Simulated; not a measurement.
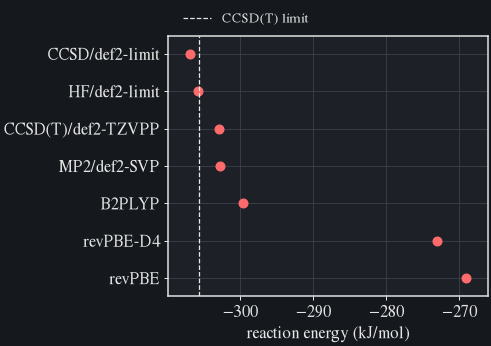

Electronic reaction energy of BSiHCl₃F (FB[Si](Cl)(Cl)Cl) + CH₅FGe (F[CH2][GeH3]) → CH₆BFGe (FB[CH2][GeH3]) + SiCl₃F (F[Si](Cl)(Cl)Cl) (SMILES in brackets) at several levels (functionals in def2-TZVPP unless a basis is named), isolated molecules at PBE0-D4 triple-zeta geometries, minima by their frequencies, no zero-point or thermal terms. The line is frozen-core CCSD(T) at the basis limit (MP2 extrapolated from triple and quadruple zeta, plus CCSD(T) less MP2 in a smaller set). B2PLYP holds a correlation term that converges slowly with the basis, so part of the distance to the limit is basis error. No dispersion term is added to B2PLYP and revPBE. The distance of CCSD(T)/def2-TZVPP and MP2/def2-SVP to the limit includes basis error.

### Which level comes closest to the line (CCSD(T) limit), and which misses most?

Closest HF/def2-limit (−305.8 kJ/mol), against −305.6 kJ/mol; farthest revPBE (−269.1 kJ/mol).

### Give the values.

| level | kJ/mol | less CCSD(T) limit |
| --- | --- | --- |
| CCSD/def2-limit | −306.8 | −1.2 |
| HF/def2-limit | −305.8 | −0.2 |
| CCSD(T)/def2-TZVPP | −302.9 | 2.7 |
| MP2/def2-SVP | −302.8 | 2.8 |
| B2PLYP | −299.6 | 6.0 |
| revPBE-D4 | −273.1 | 32.5 |
| revPBE | −269.1 | 36.5 |
| CCSD(T) limit | −305.6 | 0.0 |

Note: no scalar relativity up to krypton; outer-core shells are correlated without core-valence functions, which makes the correlated values less sure; one conformer of each flexible molecule.
